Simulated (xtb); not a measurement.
# C₂H₁₁AlN₂: energy and gradient calculation

- system: C₂H₁₁AlN₂
- method: GFN2-xTB (xtb 6.7.1)

The geometry comes from this level: GFN2-xTB.

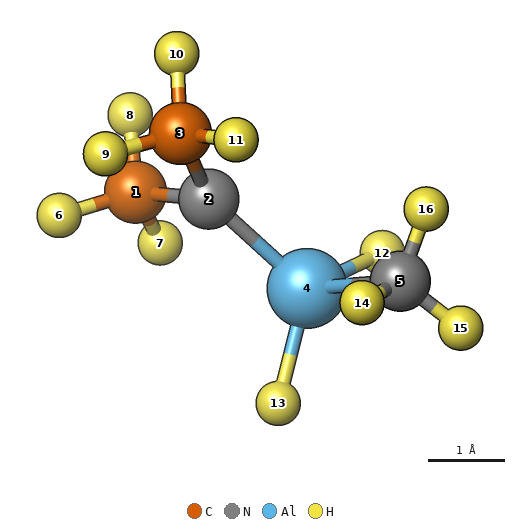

**Figure 1.** The structure as given in the input (ball-and-stick view, seen at a tilt; atoms are numbered from 1 in the order of the input). Sticks mark near contacts.

Input (geom.xyz):
```
16

C     -0.31840     0.65000     1.87383
N     -0.01553     0.43230     0.47217
C      0.39682     1.66558    -0.16204
Al    -0.27818    -1.31824     0.08736
N      0.15925    -1.34216    -1.91038
H      0.55245     1.01995     2.42991
H     -0.62251    -0.30705     2.30608
H     -1.13612     1.36852     2.01096
H      1.29163     2.08190     0.31927
H     -0.39233     2.42750    -0.10565
H      0.62566     1.48515    -1.21290
H     -1.76111    -1.80312     0.04355
H      0.79780    -2.32036     0.60911
H      1.11819    -1.04217    -2.06594
H      0.04856    -2.28049    -2.28205
H     -0.46618    -0.71731    -2.41329
```

File .CHRG:
```
0
```

File .UHF:
```
0
```

Command:
```bash
xtb geom.xyz --grad --parallel 1 > geom.out
```

What the program printed:
```
* xtb version 6.7.1
   ID    Z sym.   atoms
    1    6 C      1, 3
    2    7 N      2, 5
    3   13 Al     4
    4    1 H      6-16

           -------------------------------------------------
          |                Calculation Setup                |
           -------------------------------------------------

          program call               : xtb geom.xyz --grad --parallel 1
          coordinate file            : geom.xyz
          omp threads                :                     1

           -------------------------------------------------
          |                 G F N 2 - x T B                 |
           -------------------------------------------------

      * Hamiltonian:
        H0-scaling (s, p, d)           1.850000    2.230000    2.230000
        zeta-weighting                 0.500000
      * Dispersion:
        s8                             2.700000
        a1                             0.520000
        a2                             5.000000
        s9                             5.000000
      * Repulsion:
        kExp                           1.500000    1.000000
        rExp                           1.000000
      * Coulomb:
        alpha                          2.000000
        third order                    shell-resolved
        anisotropic                    true
        a3                             3.000000
        a5                             4.000000
        cn-shift                       1.200000
        cn-exp                         4.000000
        max-rad                        5.000000

          ...................................................
          :                      SETUP                      :
          :.................................................:
          :  # basis functions                  37          :
          :  # atomic orbitals                  36          :
          :  # shells                           22          :
          :  # electrons                        32          :
          :  max. iterations                   250          :
          :  Hamiltonian                  GFN2-xTB          :
          :  restarted?                      false          :
          :  GBSA solvation                  false          :
          :  PC potential                    false          :
          :  electronic temp.          300.0000000     K    :
          :  accuracy                    1.0000000          :
          :  -> integral cutoff          0.2500000E+02      :
          :  -> integral neglect         0.1000000E-07      :
          :  -> SCF convergence          0.1000000E-05 Eh   :
          :  -> wf. convergence          0.1000000E-03 e    :
          :  Broyden damping             0.4000000          :
          :  net charge                          0          :
          :  unpaired electrons                  0          :
          ...................................................

 iter      E             dE          RMSdq      gap      omega  full diag
   1    -16.8397278 -0.168397E+02  0.752E+00    4.40       0.0  T
   2    -16.9956780 -0.155950E+00  0.991E+00    4.79       1.0  T
   3    -17.0034723 -0.779428E-02  0.938E+00    4.82       1.0  T
   4    -17.0272878 -0.238155E-01  0.234E+00    5.77       1.0  T
   5    -17.0302398 -0.295195E-02  0.111E+00    5.69       1.0  T
   6    -17.0304463 -0.206546E-03  0.301E-01    5.68       1.0  T
   7    -17.0305444 -0.980960E-04  0.162E-01    5.60       1.0  T
   8    -17.0306105 -0.660464E-04  0.605E-02    5.63       1.0  T
   9    -17.0306172 -0.677068E-05  0.152E-02    5.64       1.6  T
  10    -17.0306172 -0.441478E-08  0.123E-02    5.63       2.0  T
  11    -17.0306173 -0.677300E-07  0.203E-03    5.63      12.3  T
  12    -17.0306173 -0.339189E-08  0.847E-04    5.63      29.5  T
  13    -17.0306173 -0.238085E-09  0.148E-04    5.63     169.1  T

   *** convergence criteria satisfied after 13 iterations ***

         #    Occupation            Energy/Eh            Energy/eV
      -------------------------------------------------------------
         1        2.0000           -0.6675191             -18.1641
       ...           ...                  ...                  ...
        10        2.0000           -0.4826127             -13.1326
        11        2.0000           -0.4533127             -12.3353
        12        2.0000           -0.4358877             -11.8611
        13        2.0000           -0.4307922             -11.7225
        14        2.0000           -0.3790570             -10.3147
        15        2.0000           -0.3624491              -9.8627
        16        2.0000           -0.3213375              -8.7440 (HOMO)
        17                         -0.1143068              -3.1104 (LUMO)
        18                         -0.1116857              -3.0391
        19                         -0.0644081              -1.7526
        20                         -0.0522138              -1.4208
        21                         -0.0158583              -0.4315
       ...                                ...                  ...
        36                          1.0234302              27.8490
      -------------------------------------------------------------
                  HL-Gap            0.2070308 Eh            5.6336 eV
             Fermi-level           -0.2178221 Eh           -5.9272 eV

 SCC (total)                   0 d,  0 h,  0 min,  0.009 sec
 SCC setup                      ...        0 min,  0.000 sec (  1.140%)
 Dispersion                     ...        0 min,  0.000 sec (  0.874%)
 classical contributions        ...        0 min,  0.000 sec (  0.295%)
 integral evaluation            ...        0 min,  0.001 sec ( 13.346%)
 iterations                     ...        0 min,  0.005 sec ( 53.025%)
 molecular gradient             ...        0 min,  0.003 sec ( 30.131%)
 printout                       ...        0 min,  0.000 sec (  1.041%)

         :::::::::::::::::::::::::::::::::::::::::::::::::::::
         ::                     SUMMARY                     ::
         :::::::::::::::::::::::::::::::::::::::::::::::::::::
         :: total energy             -16.829650058179 Eh    ::
         :: gradient norm              0.000569136170 Eh/a0 ::
         :: HOMO-LUMO gap              5.633594112155 eV    ::
         ::.................................................::
         :: SCC energy               -17.030583810966 Eh    ::
         :: -> isotropic ES            0.054434298546 Eh    ::
         :: -> anisotropic ES          0.019463234915 Eh    ::
         :: -> anisotropic XC          0.006092793129 Eh    ::
         :: -> dispersion             -0.009432584766 Eh    ::
         :: repulsion energy           0.200933752787 Eh    ::
         :: add. restraining           0.000000000000 Eh    ::
         :: total charge               0.000000000000 e     ::
         :::::::::::::::::::::::::::::::::::::::::::::::::::::

           -------------------------------------------------
          |                Property Printout                |
           -------------------------------------------------

    * Orbital Energies and Occupations

         #    Occupation            Energy/Eh            Energy/eV
      -------------------------------------------------------------
         1        2.0000           -0.6675191             -18.1641
       ...           ...                  ...                  ...
         4        2.0000           -0.5745973             -15.6356
         5        2.0000           -0.5742548             -15.6263
         6        2.0000           -0.5378063             -14.6345
         7        2.0000           -0.5134484             -13.9716
         8        2.0000           -0.4896632             -13.3244
         9        2.0000           -0.4860856             -13.2271
        10        2.0000           -0.4826127             -13.1326
        11        2.0000           -0.4533127             -12.3353
        12        2.0000           -0.4358877             -11.8611
        13        2.0000           -0.4307922             -11.7225
        14        2.0000           -0.3790570             -10.3147
        15        2.0000           -0.3624491              -9.8627
        16        2.0000           -0.3213375              -8.7440 (HOMO)
        17                         -0.1143068              -3.1104 (LUMO)
        18                         -0.1116857              -3.0391
        19                         -0.0644081              -1.7526
        20                         -0.0522138              -1.4208
        21                         -0.0158583              -0.4315
        22                          0.0363894               0.9902
        23                          0.0839208               2.2836
        24                          0.1377021               3.7471
        25                          0.1494479               4.0667
        26                          0.1514953               4.1224
        27                          0.1552534               4.2247
       ...                                ...                  ...
        36                          1.0234302              27.8490
      -------------------------------------------------------------
                  HL-Gap            0.2070308 Eh            5.6336 eV
             Fermi-level           -0.2178221 Eh           -5.9272 eV

     #   Z          covCN         q      C6AA      α(0)
     1   6 C        3.920    -0.004    20.584     6.448
     2   7 N        2.598    -0.274    27.091     7.730
     3   6 C        3.706    -0.013    20.960     6.544
     4  13 Al       3.525     0.277    95.417    19.905
     5   7 N        3.334    -0.302    27.755     7.825
     6   1 H        0.924     0.014     2.827     2.629
     7   1 H        0.926     0.018     2.771     2.603
     8   1 H        0.924     0.015     2.817     2.625
     9   1 H        0.923     0.017     2.776     2.606
    10   1 H        0.923     0.017     2.782     2.608
    11   1 H        0.924     0.016     2.802     2.618
    12   1 H        0.878    -0.197    10.597     5.096
    13   1 H        0.878    -0.196    10.570     5.090
    14   1 H        0.860     0.207     1.070     1.620
    15   1 H        0.860     0.198     1.118     1.656
    16   1 H        0.860     0.208     1.068     1.619

 Mol. C6AA /au·bohr⁶  :       2355.531565
 Mol. C8AA /au·bohr⁸  :      66813.814240
 Mol. α(0) /au        :         79.223155

Wiberg/Mayer (AO) data.
largest (>0.10) Wiberg bond orders for each atom

 ---------------------------------------------------------------------------
     #   Z sym  total        # sym  WBO       # sym  WBO       # sym  WBO
 ---------------------------------------------------------------------------
     1   6 C    3.994 --     2 N    1.019     8 H    0.976     6 H    0.976
                             7 H    0.969
     2   7 N    3.282 --     4 Al   1.139     3 C    1.023     1 C    1.019
     3   6 C    3.994 --     2 N    1.023    11 H    0.980     9 H    0.977
                            10 H    0.977
     4  13 Al   3.530 --     2 N    1.139    13 H    0.877    12 H    0.877
                             5 N    0.490
     5   7 N    3.359 --    15 H    0.947    14 H    0.938    16 H    0.938
                             4 Al   0.490
     6   1 H    1.000 --     1 C    0.976
     7   1 H    1.000 --     1 C    0.969
     8   1 H    1.000 --     1 C    0.976
     9   1 H    1.000 --     3 C    0.977
    10   1 H    1.000 --     3 C    0.977
    11   1 H    1.000 --     3 C    0.980
    12   1 H    0.961 --     4 Al   0.877
    13   1 H    0.962 --     4 Al   0.877
    14   1 H    0.957 --     5 N    0.938
    15   1 H    0.961 --     5 N    0.947
    16   1 H    0.957 --     5 N    0.938
 ---------------------------------------------------------------------------

Topologies differ in total number of bonds
Writing topology from bond orders to xtbtopo.mol

molecular dipole:
                 x           y           z       tot (Debye)
 q only:        0.405       0.036      -1.801
   full:        0.489       0.211      -2.028       5.329
molecular quadrupole (traceless):
                xx          xy          yy          xz          yz          zz
 q only:       -4.646      -1.402      -4.027      -1.611       6.994       8.673
  q+dip:       -4.708      -1.915      -4.551      -1.354       8.695       9.258
   full:       -8.172      -1.444      -5.410      -3.084       9.436      13.582

           -------------------------------------------------
          | TOTAL ENERGY              -16.829650058179 Eh   |
          | GRADIENT NORM               0.000569136170 Eh/α |
          | HOMO-LUMO GAP               5.633594112155 eV   |
           -------------------------------------------------

------------------------------------------------------------------------
------------------------------------------------------------------------
 total:
 *  cpu-time:     0 d,  0 h,  0 min,  0.019 sec
 * ratio c/w:     1.000 speedup
 SCF:
 *  cpu-time:     0 d,  0 h,  0 min,  0.009 sec
 * ratio c/w:     1.000 speedup
```

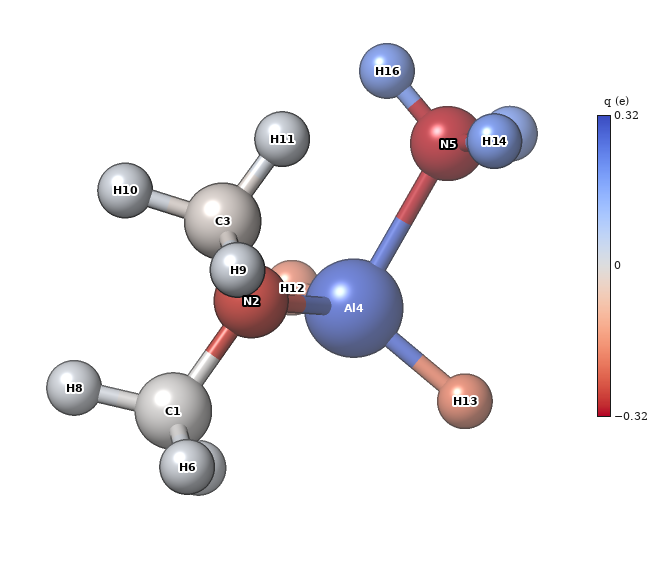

**Figure 2.** Mulliken charges, as the colour of each atom (ball-and-stick view, seen at a tilt; atoms are numbered from 1 in the order of the input). By element: C −0.01 to 0.00, N −0.30 to −0.27, Al +0.28 and H −0.20 to +0.21 e.

Key numbers:

| quantity | value |
| --- | --- |
| outcome | converged |
| electrons treated | 32 |
| total energy | −16.829650 hartree |
| dispersion energy | −0.009433 hartree |
| basis functions | 37 |
| largest force | 0.012 eV/Å |
| HOMO | −8.74 eV |
| LUMO | −3.11 eV |
| dipole moment | 5.33 D |
| hardware | 1 thread of Intel Xeon (Sapphire Rapids), 256 GiB of memory available, shared host |
| peak memory | 0.068 GiB |
